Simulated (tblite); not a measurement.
**Frequency calculation, with input and output: C3H11O2PSi2**

C3H11O2PSi2, computed with GFN2-xTB harmonic vibrations, gas phase (tblite 0.8.0).

It belongs to a series of runs on one base structure; here: ring closed by a new Si-P bond.

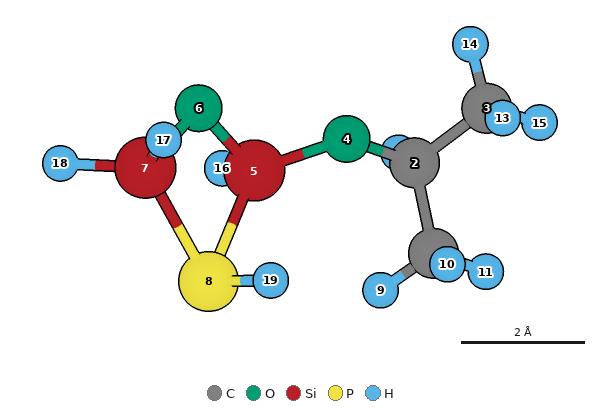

Figure 1. The structure as given in the input (ball-and-stick view, seen at a tilt; atoms are numbered from 1 in the order of the input). Bond lengths as drawn: C–C 1.52 Å, C–H 1.09 to 1.10 Å, C–O 1.41 Å, H–P 1.39 Å, H–Si 1.45 to 1.46 Å, O–Si 1.60 to 1.65 Å and P–Si 2.26 to 2.27 Å.

Key numbers

| quantity | value |
| --- | --- |
| outcome | converged |
| total energy | −715.2670 eV |
| zero-point energy | 85.9470 kcal/mol |
| hardware | 1 CPU thread, shared host |
| wall time | 3.3 s |
| peak memory | 0.18 GiB |

Input file
```
{"job": {"kind": "ir", "xc": "GFN2-xTB", "basis": "xTB"}, "charge": 0, "multiplicity": 1}
C     -1.495316    -0.404013    -1.314530
C     -1.540802    -0.135969     0.183912
C     -2.498730     0.998199     0.528521
O     -0.264644     0.215519     0.660740
Si     1.027637    -0.729524     0.697122
O      2.107901     0.055709     1.646138
Si     3.486772     0.174086     0.747250
P      2.484665    -0.773419    -1.041307
H     -0.797497    -1.211571    -1.523022
H     -1.157898     0.488101    -1.836239
H     -2.481209    -0.678651    -1.678931
H     -1.851207    -1.053024     0.703686
H     -2.194157     1.907045     0.016248
H     -2.483123     1.181540     1.599169
H     -3.509240     0.738048     0.226628
H      0.813262    -2.054538     1.265207
H      3.819972     1.586999     0.694882
H      4.459902    -0.719090     1.353865
H      2.063907     0.423803    -1.596915
```

The first line tells a small driver script what to run in tblite; the rest is the geometry in Å.

Launch command:
```bash
OMP_NUM_THREADS=1 python <driver script> task.json out
```

What the program printed
```
mode    cm-1     km/mol
  1      23.5      0.19
  2      51.3      1.06
  3      69.9      3.52
  4     136.0      1.12
  5     161.2     10.48
  6     179.8      0.82
  7     221.5      5.31
  8     226.6      0.71
  9     325.3     18.65
 10     342.5      2.21
 11     397.1     15.43
 12     409.6     26.93
 13     429.8     14.12
 14     466.9      2.30
 15     486.2      5.52
 16     545.3      5.60
 17     583.3     45.21
 18     630.6    183.86
 19     655.9     81.32
 20     675.7     37.96
 21     713.9    153.13
 22     736.9    383.13
 23     787.7    131.93
 24     813.6    270.65
 25     876.0    204.34
 26     928.8     31.67
 27     940.1      5.98
 28     971.1      1.56
 29    1069.8    159.87
 30    1152.2     26.89
 31    1163.8     76.97
 32    1178.6    233.41
 33    1322.7     12.45
 34    1328.6     17.93
 35    1391.6     14.99
 36    1403.6     10.97
 37    1470.3      1.45
 38    1479.9      6.39
 39    1484.1      0.87
 40    1495.5      6.31
 41    2281.6     41.55
 42    2301.2    182.66
 43    2328.0    133.15
 44    2334.8    580.66
 45    2875.0     69.42
 46    3035.2     27.72
 47    3041.4      8.96
 48    3044.9      5.99
 49    3047.5     26.29
 50    3050.1     56.26
 51    3053.9     20.91
```

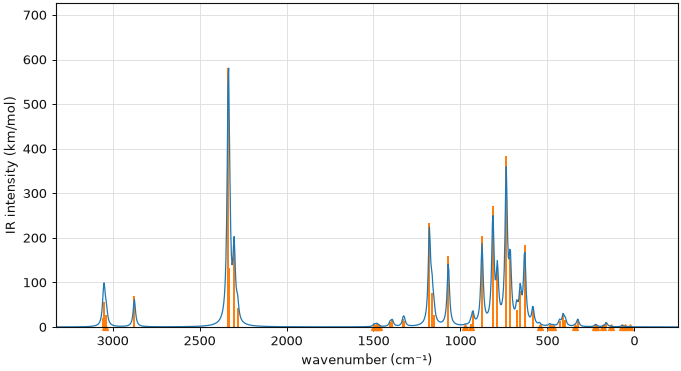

Figure 2. Harmonic infrared spectrum, unscaled: sticks (degenerate modes added up, dark ones marked on the axis) with a Lorentzian envelope of 16 cm⁻¹ full width, scaled to the tallest stick. 51 modes from 24 to 3054 cm⁻¹, none imaginary. The strongest line is at 2335 cm⁻¹ (581 km/mol).

Hardware: one thread of Intel Xeon at 2.5 GHz. The machine was shared with other jobs.
